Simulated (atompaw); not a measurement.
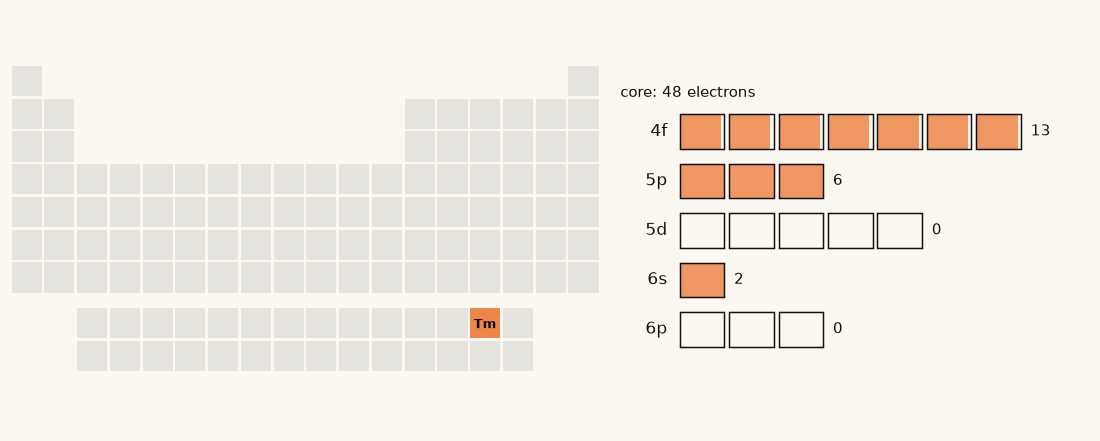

Left, the place of thulium in the periodic table; right, the valence shells of the reference configuration: a box for each of the 2l + 1 orbitals, shaded by the share of the shell that is filled, with the electron count at the right.

Pseudopotential generation for Tm

- system: thulium (Tm, Z = 69), core [Kr] 4d10 5s2, reference valence 4f13 5p6 5d0 6s2 6p0, valence charge 21.
- method: PAW (atompaw) potential, PBEsol, scalar-relativistic, made with atompaw 4.2.0.5

Input file:
```
Tm 69
GGA-PBESOL scalarrelativistic loggrid 2001 logderivrange -4 5 226
6 6 5 4 0 0
6 1 0
5 2 0
4 3 13
0 0 0
c
c
c
c
c
v
c
c
c
v
v
c
c
v
v
3
3.00 2.95 2.85 1.80
y
0.4
n
n
y
2.15
n
y
0.15
n
custom polynom gramschmidtortho sinc
4 0 ultrasoft
3.00
3.00
2.40
2.15
3.00
3.00
0.90
0.90
```

The lines that ask for output files, and the closing END, are left off the end of the input.

Hardware: 1 CPU thread, shared host.

Launched with:
```bash
atompaw < Tm.input > Tm.log
```

Output:
```
 Completed calculations for Tm (AE)

 Exchange-correlation type: GGA, Perdew-Burke-Ernzerhof modified (PBEsol)

 Radial integration grid is logarithmic
 r0 =   9.8597753E-05 h =   6.8032450E-03   n =      2001 rmax =   8.0000000E+01

 Scalar relativistic calculation

 AEatom converged in  85 iterations
   nz     =  69.00
   delta  =       2.890153425149E-14

 All Electron Orbital energies:
  n  l      occupancy      energy
  1  0      2.0000000E+00 -4.3561648E+03
  2  0      2.0000000E+00 -7.3497200E+02
  3  0      2.0000000E+00 -1.6516427E+02
  4  0      2.0000000E+00 -3.2514504E+01
  5  0      2.0000000E+00 -3.9266889E+00
  6  0      2.0000000E+00 -2.8616316E-01
  2  1      6.0000000E+00 -6.4896835E+02
  3  1      6.0000000E+00 -1.3912710E+02
  4  1      6.0000000E+00 -2.3958970E+01
  5  1      6.0000000E+00 -1.9800387E+00
  6  1      0.0000000E+00 -8.0812744E-02
  3  2      1.0000000E+01 -1.0698235E+02
  4  2      1.0000000E+01 -1.2603806E+01
  5  2      0.0000000E+00 -5.9146363E-02
  4  3      1.3000000E+01 -2.3093317E-01

 Total energy
   Total                    :   -27126.38324608392213

 ---
 Completed calculations for Tm (SC)

 Exchange-correlation type: GGA, Perdew-Burke-Ernzerhof modified (PBEsol)

 Radial integration grid is logarithmic
 r0 =   9.8597753E-05 h =   6.8032450E-03   n =      2001 rmax =   8.0000000E+01

 Scalar relativistic calculation

 SCatom converged in   4 iterations
   nz     =  69.00
   delta  =       3.209372603400E-14

 Valence Electron Orbital energies:
  n  l      occupancy      energy
   6  0      2.0000000E+00 -2.8616316E-01
   5  1      6.0000000E+00 -1.9800387E+00
   6  1      0.0000000E+00 -8.0812740E-02
   5  2      0.0000000E+00 -5.9146361E-02
   4  3      1.3000000E+01 -2.3093316E-01

 Total energy
   Total                    :   -27126.38324607580944
   Valence                  :     -869.97987826223107

 PAW parameters:
       lmax =            3
         rc =    3.0126830550679071
        irc =         1519
   rc_shape =    2.9518162308818239
    rc_vloc =    2.8530918666870617
    rc_core =    1.8086232168320242
   Vloc: Non norm-conserving form with l= 4;e=   0.0000E+00
   Projector type: polynomial pseudization + Gram-Schmidt ortho.
   Sinc^2 compensation charge shape zeroed at   2.9518E+00

 Number of basis functions     8
 No.   n  nodes  l      Energy         Cp coeff         Occ
  1    6    5    0   -0.2861632E+00  0.1000000E+01  0.2000000E+01
  2  999    6    0    0.4000000E+00  0.1434876E-01  0.0000000E+00
  3    5    3    1   -0.1980039E+01  0.1000000E+01  0.6000000E+01
  4    6    4    1   -0.8081274E-01  0.1294066E+00  0.0000000E+00
  5    5    2    2   -0.5914636E-01  0.1000000E+01  0.0000000E+00
  6  999    3    2    0.2150000E+01  0.5009662E+00  0.0000000E+00
  7    4    0    3   -0.2309332E+00  0.1000000E+01  0.1300000E+02
  8  999    1    3    0.1500000E+00  0.4522101E-02  0.0000000E+00

 Eigenvalues of overlap operator (in the basis of projectors):
    1        3.70125062E-01
    2        7.07229256E-01
    3        2.12046892E+00
    4        3.90175279E+00
    5        5.74541878E+00
    6        8.98102128E+00
    7        2.60357007E+01
    8        2.99833978E+01

 Orbital leakage outside PAW augmentation regions
   orb  is_core?  %out_of_sphere
   1 0    T           0.00
   2 0    T           0.00
   3 0    T           0.00
   4 0    T           0.00
   5 0    T           0.14
   6 0    F          73.12
   2 1    T           0.00
   3 1    T           0.00
   4 1    T           0.00
   5 1    F           1.30
   6 1    F          93.43
   3 2    T           0.00
   4 2    T           0.00
   5 2    F          54.68
   4 3    F           0.68

 Summary of PAW energies
   Total valence energy     :   -869.97987710580605
   Smooth energy            :    159.83686637837712
   One center               :  -1029.81674348418323
   Smooth kinetic           :    212.94020929047619
   Vloc energy              :    -37.76486584986634
   Smooth exch-corr         :    -21.94113767437132
   One-center xc            :   -539.75523093322579
```

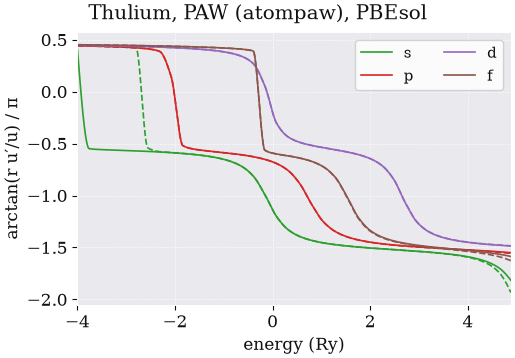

Unwrapped phase arctan(r u′/u) in units of π against energy, all-electron (solid) and pseudo (dashed); the pseudo phase is matched to the all-electron one at the reference energy. Here u = r R(r). A near-vertical step is a level narrower than the spacing of the points behind the curves.

- Range over which the phases agree within 0.05 rad: s: between about -2.5 and 4.4 Ry; p: over the whole range drawn; d: over the whole range drawn; f: up to about 4.4 Ry.
- Ghost states: Going away from the reference energies, the phases part by more than π/2 in: s at about -2.7 Ry (below its reference energy, pseudo phase higher, at the flagged ghost). Such a step is either a state that only one of the two atoms has or an ordinary level shifted in energy. The separate test gives: ghost state below the valence levels: s at -35.2 eV.

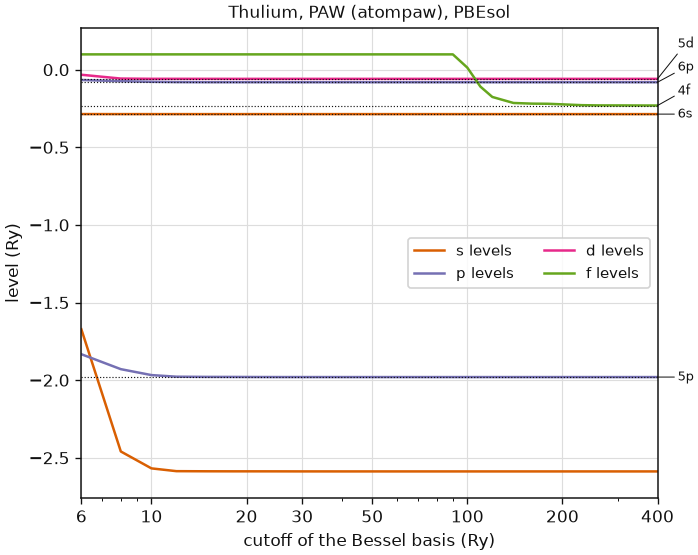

The pseudo-atom Hamiltonian at the reference potential is diagonalised in spherical Bessel functions (20 bohr box) up to the cutoff. Curves: the lowest levels of each channel that holds a bound state. Dotted lines: the all-electron valence levels.

- Ghost states: ghost state below the valence levels: s at -35.2 eV. A ghost is a state of the pseudo-atom that lies below a valence level of its channel, or is bound in a channel without one, and matches no all-electron valence level; bound levels above the valence ones can be real empty states. In Ry: s -2.59.
- All-electron valence levels: 6s: -0.29 Ry; 5p: -1.98 Ry; 6p: -0.08 Ry; 5d: -0.06 Ry; 4f: -0.23 Ry.
- Onset of the ghost: the lowest s curve lies clearly below the lowest valence level of its channel already at the lowest cutoff, 6 Ry, and ends at -2.59 Ry.

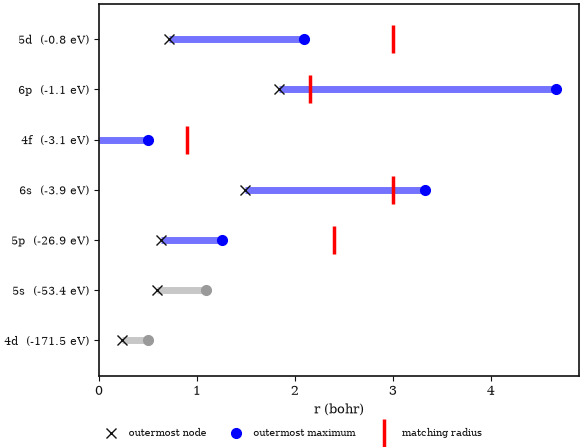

Outer shells of the all-electron reference atom: each bar runs from the outermost node (or the nucleus) to the outermost maximum of u(r); the tick is the radius chosen for the pseudo-wave. Shells without a tick have no pseudo-wave of their own. Levels, nodes and maxima are from ld1.x, scalar-relativistic.

- Radii against the shells: 5p: 2.40 bohr, outside the maximum; 6s: 3.00 bohr, between node and maximum; 4f: 0.90 bohr, outside the maximum; 6p: 2.15 bohr, between node and maximum; 5d: 3.00 bohr, outside the maximum.

Results in brief:

- outcome: generated, with a ghost state
- cutoffs needed: 300 Ry and over 300 Ry (the cutoffs, on a coarse ladder, from which the occupation-weighted sum of valence levels, in a spherical-Bessel basis at the reference potential, stays within 10 and 1 mRy of its value at 400 Ry); ghost states and empty shells don't enter this sum
- ghost test: ghost state below the valence levels: s at -35.2 eV (spherical-Bessel basis up to 400 Ry, 20 bohr box)
- lowest eigenvalue of the overlap operator S in a Bessel basis (separate test): 0.23 (s channel)
- overlap eigenvalues printed by atompaw (projector basis): 0.37, 0.707, 2.12, 3.9, 5.75, 8.98, 26, 30
- share of each valence orbital outside the PAW sphere: 6s 73 %, 5p 1 %, 6p 93 %, 5d 55 %, 4f 1 %
- range over which the phases arctan(r u′/u) at the test radius agree within 0.05 rad (a looser test near the poles than one of phase shifts): s: between about -2.5 and 4.4 Ry; p: over the whole range computed; d: over the whole range computed; f: up to about 4.4 Ry
- valence energy, all-electron and PAW: −869.9799 and −869.9799 Ry
- wall time: 45 s

Remarks:

The potential has a bound ghost state, so it can't be used as it stands.
